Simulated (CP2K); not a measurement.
# SiNH4O (SMILES N[SiH]O) at PM3

What is the energy difference between two shapes of SiNH4O at PM3? The job is set up through an ASE script.

Program for the calculation: CP2K 2026.2.

3 further runs of the same task are left out: 1 that didn't finish, 2 set aside as unsound or not needed.

## (1) The structure to begin with

SiNH4O has 7 atoms, charge 0, and is taken as a doublet. As SMILES, `N[SiH]O`. Geometry: relaxed at PBE0-D4/def2-TZVP. This is one conformer, not always the lowest.

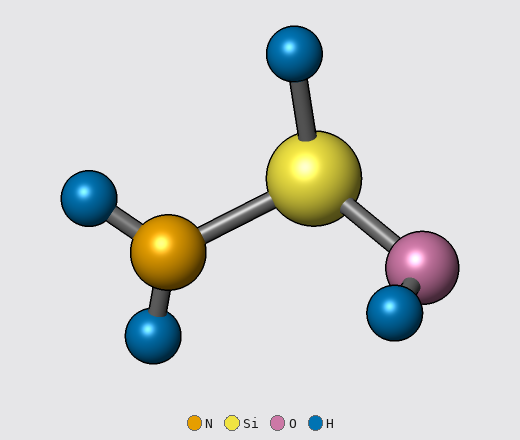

The structure, seen from a chosen angle (nitrogen amber, silicon yellow, oxygen pink, hydrogen blue).

## (2) Energy and gradient at PM3

Contents of molecule.xyz:

```xyz
7

N     -0.694900     0.548300    -0.575200
Si     0.293100     0.159000     0.781300
O      1.622900    -0.672400     0.270300
H     -0.355900     1.168100    -1.294800
H     -1.685800     0.673200    -0.432900
H     -0.599100    -0.661900     1.664700
H      1.480900    -1.282400    -0.459000
```

Contents of calc.py:

```python
import numpy as np
from ase.io import read
from ase.calculators.cp2k import CP2K

atoms = read("molecule.xyz")
atoms.set_cell([19.3, 18.5, 19.0])
atoms.center()
template = """
&FORCE_EVAL
 METHOD QUICKSTEP
 &DFT
  MULTIPLICITY 2
  UKS T
  ! Quickstep
  &QS
   METHOD PM3
   EPS_DEFAULT 1.0E-10
   &SE
    &COULOMB
     CUTOFF [angstrom] 50
     RC_RANGE [angstrom] 0
    &END COULOMB
    &EXCHANGE
     CUTOFF [angstrom] 50
     RC_RANGE [angstrom] 0
    &END EXCHANGE
   &END SE
  &END QS
  ! cluster boundary conditions
  &POISSON
   PERIODIC NONE
   POISSON_SOLVER ANALYTIC
  &END POISSON
  &SCF
   SCF_GUESS ATOMIC
   EPS_SCF 1.0E-07
   MAX_SCF 100
   &DIAGONALIZATION
    ALGORITHM STANDARD
   &END DIAGONALIZATION
   &MIXING
    METHOD DIRECT_P_MIXING
    ALPHA 0.4
   &END MIXING
  &END SCF
  ! extra output
  &PRINT
   &MOMENTS
    PERIODIC F
    REFERENCE COM
    MAX_MOMENT 1
   &END MOMENTS
   &MO ON
    ENERGIES T
    OCCUPATION_NUMBERS T
    NDIGITS 6
    &EACH
     QS_SCF 0
    &END EACH
    ADD_LAST NUMERIC
   &END MO
   &HIRSHFELD OFF
   &END HIRSHFELD
  &END PRINT
 &END DFT
 ! structure
 &SUBSYS
 &END SUBSYS
&END FORCE_EVAL
"""
cp2k = CP2K(command="cp2k.psmp -s", label="molecule", inp=template, basis_set=None, basis_set_file=None, potential_file=None, pseudo_potential=None, xc=None, cutoff=None, max_scf=None, charge=None, uks=False,
            force_eval_method=None, print_level="LOW", poisson_solver=None, stress_tensor=False)
atoms.calc = cp2k
e = atoms.get_potential_energy()
f = atoms.get_forces()
print(f"energy = {e:.6f} eV")
print("forces (eV/angstrom):")
for s, v in zip(atoms.get_chemical_symbols(), f):
    print(f"{s:2s} {v[0]:10.5f} {v[1]:10.5f} {v[2]:10.5f}")
```

Launch:

```console
$ OMP_NUM_THREADS=1 python calc.py
```

Output:

```text
energy = -591.015878 eV
forces (eV/angstrom):
N    -0.92663    0.69409   -1.19755
Si   -0.47160    0.03333    1.11979
O     0.79740   -0.98346   -0.92061
H    -0.25886   -0.29375    0.32039
H     0.48547    0.12151   -0.17684
H     0.05633    0.00244    0.31893
H     0.31789    0.42584    0.53589
```

molecule.out (excerpt; [...] marks lines left out):

```text
CP2K| version string:                                       CP2K version 2026.2
[...]
 GLOBAL| Method name                                                        CP2K
[...]
 GLOBAL| Run type                                                   ENERGY_FORCE
[...]
 *** WARNING in qs_kind_types.F:2264 :: Information provided in the input ***
 *** file regarding BASIS for KIND <N> will be ignored!                   ***
 *** WARNING in qs_kind_types.F:2264 :: Information provided in the input ***
 *** file regarding BASIS for KIND <Si> will be ignored!                  ***
 *** WARNING in qs_kind_types.F:2264 :: Information provided in the input ***
 *** file regarding BASIS for KIND <O> will be ignored!                   ***
 *** WARNING in qs_kind_types.F:2264 :: Information provided in the input ***
 *** file regarding BASIS for KIND <H> will be ignored!                   ***
[...]
                             - Atoms:                                          7
[...]
                             - Spherical basis functions:                     16
[...]
 Number of electrons:                                                         10
[...]
     1 P_Mix/Diag. 0.40E+00    0.0     0.42279006       -17.6680001723 -1.77E+01
[...]
    33 DIIS/Diag.  0.73E-07    0.0     0.00000010       -21.7194348189 -1.67E-13
  *** SCF run converged in    33 steps ***
  Core-core repulsion energy [eV]:                            820.99688435101621
  Core Hamiltonian energy [eV]:                              -945.45154119210952
  Two-electron integral energy [eV]:                         -933.12244232662408
  Electronic energy [eV]:                                   -1412.01276235542150
  Total energy [eV]:                                         -591.01587800440529
  Atomic reference energy [eV]:                               588.25800627697868
  Heat of formation [kcal/mol]:                               -63.59803792342601
[...]
 SE_DIPOLE| Moment [Debye]          1.69918300      -0.35256470       1.52225968
 SE_DIPOLE| Derivative [a.u.]       0.00000000       0.00000000       0.00000000
 ENERGY| Total FORCE_EVAL ( QS ) energy [hartree]            -21.719434818895113
[...]
```

Run time: 1.6 s. Hardware: 1 thread of Intel Xeon Platinum 8488C (Sapphire Rapids), shared host; peak memory 0.19 GiB.

## (3) The distorted shape

Contents of molecule.xyz:

```xyz
7

N     -0.722395     0.565483    -0.582488
Si     0.298684     0.147589     0.785908
O      1.626984    -0.690653     0.239871
H     -0.359710     1.166760    -1.284102
H     -1.673470     0.683659    -0.377151
H     -0.584599    -0.649271     1.672647
H      1.480055    -1.300292    -0.453379
```

Contents of cp2k_ase.py:

```python
import numpy as np
from ase.io import read
from ase.calculators.cp2k import CP2K

atoms = read("molecule.xyz")
atoms.set_cell([19.3, 18.5, 19.0])
atoms.center()
inp = """
&FORCE_EVAL
  METHOD QS
  &DFT
    MULTIPLICITY 2
    UKS T
    ! Quickstep
    &QS
      METHOD PM3
      EPS_DEFAULT 1.0E-10
      &SE
        &COULOMB
          CUTOFF [angstrom] 50
          RC_RANGE [angstrom] 0
        &END COULOMB
        &EXCHANGE
          CUTOFF [angstrom] 50
          RC_RANGE [angstrom] 0
        &END EXCHANGE
      &END SE
    &END QS
    &POISSON
      PERIODIC NONE
      POISSON_SOLVER ANALYTIC
    &END POISSON
    &SCF
      SCF_GUESS ATOMIC
      EPS_SCF 1.0E-07
      MAX_SCF 100
      &DIAGONALIZATION
        ALGORITHM STANDARD
      &END DIAGONALIZATION
      &MIXING
        METHOD DIRECT_P_MIXING
        ALPHA 0.4
      &END MIXING
    &END SCF
    ! extra output
    &PRINT
      &MOMENTS
        PERIODIC F
        REFERENCE COM
        MAX_MOMENT 1
      &END MOMENTS
      &MO ON
        ENERGIES T
        OCCUPATION_NUMBERS T
        NDIGITS 6
        &EACH
          QS_SCF 0
        &END EACH
        ADD_LAST NUMERIC
      &END MO
      &HIRSHFELD OFF
      &END HIRSHFELD
    &END PRINT
  &END DFT
  ! structure
  &SUBSYS
  &END SUBSYS
&END FORCE_EVAL
"""
calculator = CP2K(command="cp2k.psmp -s", label="run", inp=inp, basis_set=None, basis_set_file=None, potential_file=None, pseudo_potential=None, xc=None, cutoff=None, max_scf=None, charge=None, uks=False,
            force_eval_method=None, print_level="LOW", poisson_solver=None, stress_tensor=False)
atoms.calc = calculator
print("E / eV:", round(atoms.get_potential_energy(), 6))
forces = atoms.get_forces()
print(np.array2string(forces, precision=5, suppress_small=True))
print("largest force / (eV/A): %.4f" % np.linalg.norm(forces, axis=1).max())
```

Launch:

```console
$ OMP_NUM_THREADS=1 python cp2k_ase.py
```

Output:

```text
E / eV: -591.039781
[[ 0.77614 -0.35072  0.05941]
 [-0.47583  0.14638  0.07697]
 [ 0.59931  0.12428  0.26107]
 [-0.30079  0.16292 -0.09759]
 [-0.65186  0.4735  -0.22383]
 [-0.02793 -0.11924  0.40471]
 [ 0.08094 -0.43712 -0.48073]]
largest force / (eV/A): 0.8538
```

run.out (excerpt; [...] marks lines left out):

```text
CP2K| version string:                                       CP2K version 2026.2
[...]
 GLOBAL| Method name                                                        CP2K
[...]
 GLOBAL| Run type                                                   ENERGY_FORCE
[...]
 *** WARNING in qs_kind_types.F:2264 :: Information provided in the input ***
 *** file regarding BASIS for KIND <N> will be ignored!                   ***
 *** WARNING in qs_kind_types.F:2264 :: Information provided in the input ***
 *** file regarding BASIS for KIND <Si> will be ignored!                  ***
 *** WARNING in qs_kind_types.F:2264 :: Information provided in the input ***
 *** file regarding BASIS for KIND <O> will be ignored!                   ***
 *** WARNING in qs_kind_types.F:2264 :: Information provided in the input ***
 *** file regarding BASIS for KIND <H> will be ignored!                   ***
[...]
                             - Atoms:                                          7
[...]
                             - Spherical basis functions:                     16
[...]
 Number of electrons:                                                         10
[...]
     1 P_Mix/Diag. 0.40E+00    0.0     0.41591620       -17.6458561065 -1.76E+01
[...]
    30 DIIS/Diag.  0.68E-07    0.0     0.00000009       -21.7203132430 -1.74E-13
  *** SCF run converged in    30 steps ***
  Core-core repulsion energy [eV]:                            820.18574260997582
  Core Hamiltonian energy [eV]:                              -945.74944016936786
  Two-electron integral energy [eV]:                         -930.95216716164157
  Electronic energy [eV]:                                   -1411.22552375018859
  Total energy [eV]:                                         -591.03978114021277
  Atomic reference energy [eV]:                               588.25800627697868
  Heat of formation [kcal/mol]:                               -64.14925737371975
[...]
 SE_DIPOLE| Moment [Debye]          1.69276959      -0.34060012       1.37546915
 SE_DIPOLE| Derivative [a.u.]       0.00000000       0.00000000       0.00000000
 ENERGY| Total FORCE_EVAL ( QS ) energy [hartree]            -21.720313243011052
[...]
```

Wall time 1.6 s (1 thread of Intel Xeon Platinum 8488C (Sapphire Rapids), shared host); peak memory 0.18 GiB.

## (4) Summary of results

Level: PM3.

| quantity | value |
| --- | --- |
| first shape: total energy | -21.71943 Eh |
| first shape: dipole moment | 2.31 D |
| first shape: HOMO energy (highest over α and β) | -7.27 eV |
| first shape: heat of formation | -63.6 kcal/mol |
| distorted shape: total energy | -21.72031 Eh |
| distorted shape: dipole moment | 2.21 D |
| distorted shape: HOMO energy (highest over α and β) | -7.32 eV |
| distorted shape: heat of formation | -64.1 kcal/mol |
| energy change with the atoms displaced | -0.024 eV |

**Reading.** With the atoms displaced the energy falls by 0.02 eV (2.3 kJ/mol). The first shape isn't relaxed at this level, so the change isn't measured from a minimum.
